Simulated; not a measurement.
```sh
dft run in.yaml --threads 2 --pin off --events-out ev --progress --plain --max-ram 4352MiB
```

```yaml
crystal:
  periodic: [false, false, false]
  atoms:
    - {symbol: C, position_ang: [-0.520863, 0.919248, -0.427344]}
    - {symbol: Si, position_ang: [0.320083, -0.437914, 0.490147]}
    - {symbol: N, position_ang: [0.864659, -1.871201, 0.270225]}
    - {symbol: H, position_ang: [1.324993, -2.661565, 0.701967]}
    - {symbol: H, position_ang: [-0.734335, 1.827521, 0.165548]}
basis:
  gaussian: {orbitals: def2-TZVPP}
total_charge: 1
hamiltonian: {xc: {name: wB97M-V}}
```

Describe the molecule in this file.

The species is CH₂NSi⁺. The point group is Cs. All atoms lie on one plane. Coordination: 1 C bent; 1 Si bent; 1 N bent.

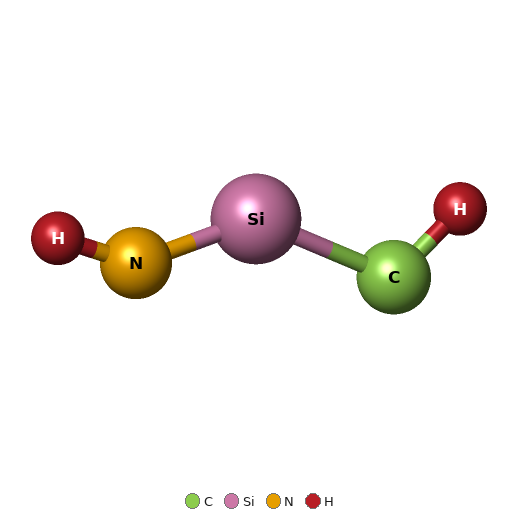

Timing: the wB97M-V/def2-TZVPP run behind this (5 atoms in its input) took 2.8 s on 2 threads of Intel Xeon Platinum 8488C. The host was shared, so the time is rough. The program was a development build.
